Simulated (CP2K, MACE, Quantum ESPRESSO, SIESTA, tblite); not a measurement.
# Pressure against volume in random diamond-structure alloy of Si and Ge (64 atoms), QE, PBE

The cell holds 64 atoms: 33 Si and 31 Ge. Its edges and angles: a = 11.082 Å, b = 11.082 Å, c = 11.082 Å, α = 90.0°, β = 90.0°, γ = 90.0°. It derives from Si (diamond-structure), repeated 2×2×2. Diamond-structure Si, 2 x 2 x 2 conventional cells, 31 of 64 Si sites given to Ge at random (x = 0.484), lattice by Vegard's rule (a = 5.541 Å); minimised with a classical potential. Then the atoms were relaxed with MACE MP-0b3 medium in the fixed cell.

Calculated with Quantum ESPRESSO 7.5: PBE; plane waves, SSSP efficiency, 45/360 Ry; k-points Γ. The unchanged cell has V0 = 21.265 Å³ an atom and P0 = 2.762 GPa. It is scaled evenly, with fractional positions held.

| volume (Å³/atom) | pressure (GPa) |
| --- | --- |
| 19.990 | 9.012 |
| 20.627 | 5.644 |
| 21.903 | 0.2977 |
| 22.541 | ? |

Task: Fit a second-order expansion in ln V to the rows given and extrapolate to the withheld row.

**Working.**

To second order in u = ln(V/V0), P = P0 − B u + ½ B B′ u², with B the bulk modulus at V0 and B′ its pressure derivative. So v = (P − P0)/u is a line in u, with intercept −B and slope ½ B B′.

```
         u   v (GPa)
-0.0618754  -101.014
-0.0304592  -94.6184
 0.0295588  -83.3593
```

With n = 3: mean u = -0.0209253, mean v = -92.9973, Σ(u − ū)² = 0.0043165, Σ(u − ū)(v − v̄) = 0.83032. Slope b = 0.83032 / 0.0043165 = 192.36; intercept a = v̄ − b ū = -88.972.

So B = 89.0 GPa and B′ = 2b/B = 4.3. At the withheld volume u = 0.05827, v = a + b u = -77.76 GPa, and P = P0 + u v.

Prediction at 22.541: -1.769 GPa. The run gave -1.801 GPa, so the fit is high by 0.032 GPa (1.8 % of the value).

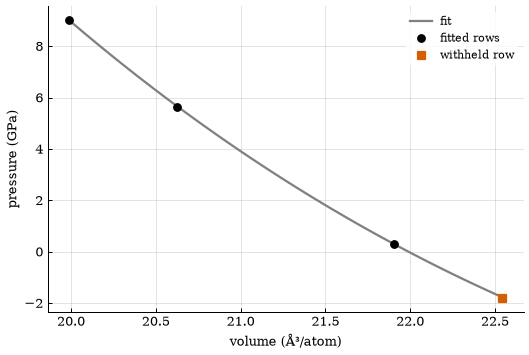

The fit, the rows that it rests on and the withheld row.

B′ = 4.3 rests on three points. Among the rows given, the largest miss of the fit is at 19.990, by 0.0086 GPa (0.080 % of the range of the table).

Limits: Static cells at zero temperature, with the cell shape held.

Wall times in the study that this comes from, which may hold more runs than are used here (Si33Ge31, 64 atoms), on shared hosts:

| program | run | level | k-mesh | hardware | runs | wall time |
| --- | --- | --- | --- | --- | --- | --- |
| Quantum ESPRESSO's pw.x | SCF | PBE | 1×1×1 | 4 MPI ranks of Arm Neoverse V1 | 5 | 2.2 to 2.5 min each |

[Logs are printed without paths, hosts, clocks, repeated set-up lines and the standing remarks that a program may print on its own settings, such as how far it seeks lower states.]

[Hosts, paths, dates, database ids (printed as entryN), source tags and the programs' standing remarks are cut or masked in the printed files.]
